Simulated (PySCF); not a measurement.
```xyz
15
charge 0, multiplicity 1
C    -0.9258    0.8990    1.1895
C    -0.3760   -0.3789    0.4255
C    -1.6099   -0.9841   -0.1035
O     0.6375   -0.0217   -0.4972
Si    2.2668   -0.1093   -0.6516
H    -1.4189    0.4740    2.0079
H    -1.5050    1.4225    0.3888
H    -0.0235    1.7084    1.4159
H     0.1981   -0.8905    1.1333
H    -1.2658   -1.9325   -0.6663
H    -2.1404   -1.4749    0.7305
H    -2.1900   -0.2622   -0.6716
H     2.7411    1.2583   -0.4424
H     2.5253   -1.2163    0.1135
H     2.6907   -0.4454   -1.9824
```

Geometry: a frame of a GFN2-xTB molecular-dynamics simulation, not a minimum.

What structure does this define?

It has 15 atoms: 3 carbon, 10 hydrogen, 1 oxygen and 1 silicon (C₃H₁₀OSi). As SMILES it reads `CC(C)O[SiH3]`. It has no ring. Among its groups: Si–H bond, Si–O bond. Coordination, clear cases only: 3 C tetrahedral; 1 O bent.

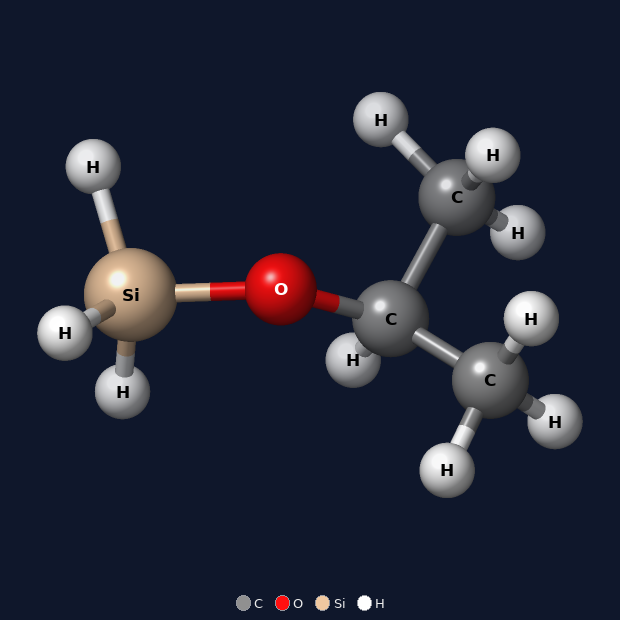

Run time: the PBE0/pcSseg-1 NMR shielding run behind this (15 atoms in its input) took 34 s (wall time) on one thread (processor not recorded).
